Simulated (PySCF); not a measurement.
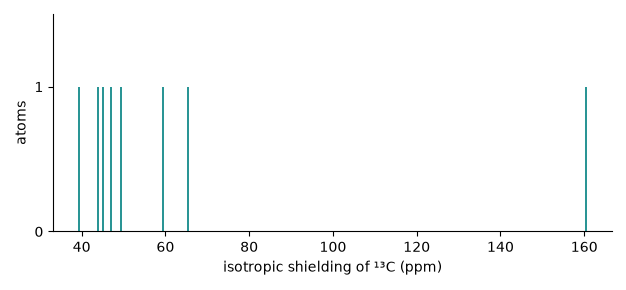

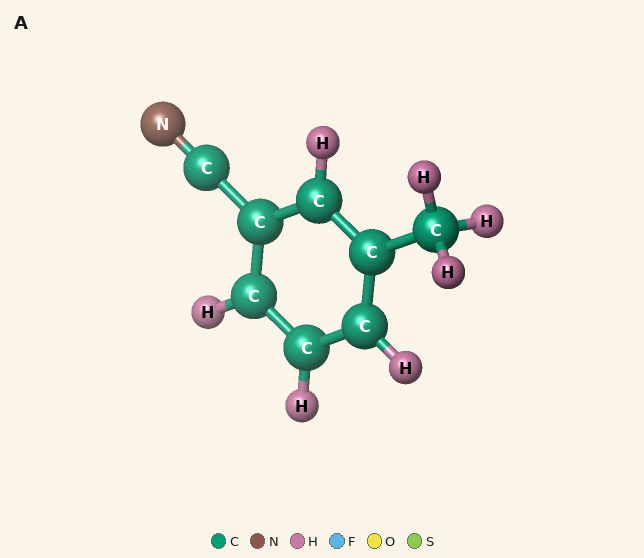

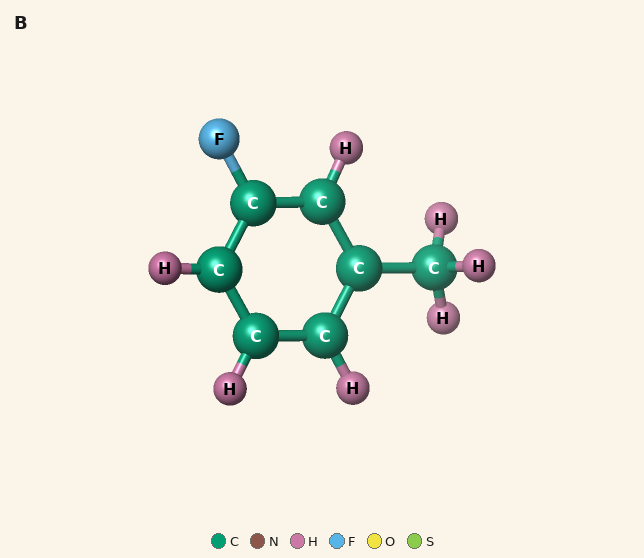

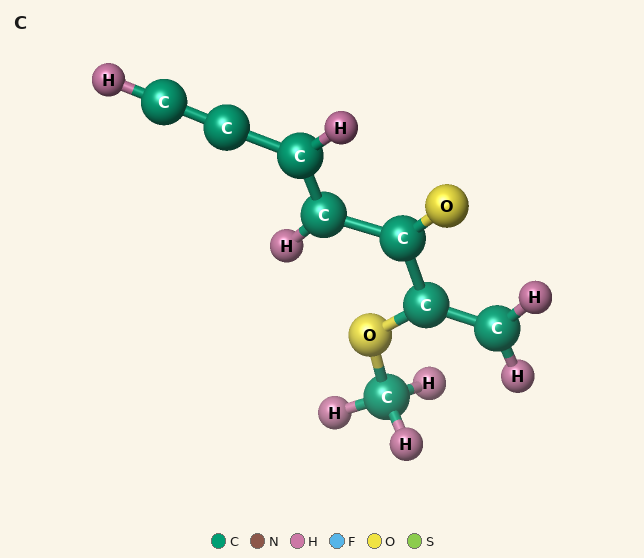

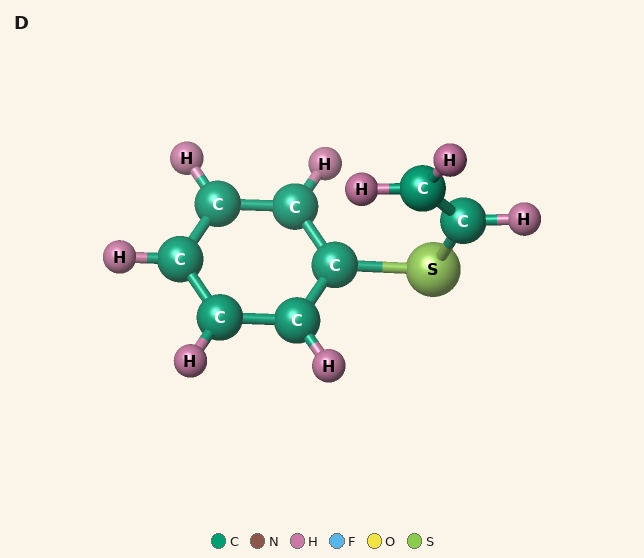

The sticks are computed shieldings of one of the molecules, for one fixed geometry (PBE0-D3(BJ)/def2-SVP) with near-equal lines merged to their mean. Low shielding means a high chemical shift. Method: GIAO mPW1PW91/pcSseg-1 NMR shielding, non-relativistic, gas phase (PySCF 2.14.0).

Question: Match the spectrum to a structure.

Answer: A, `Cc1cccc(C#N)c1`. Its 8 C atoms give lines at 39.3, 44.0, 45.1, 47.0, 49.5, 59.4, 65.4, 160.5 ppm.

Timing: 4 timed runs behind this (mPW1PW91/pcSseg-1 NMR shielding; inputs of 15 to 18 atoms) needed 22 to 36 s of wall time each, on one thread (processor not recorded).
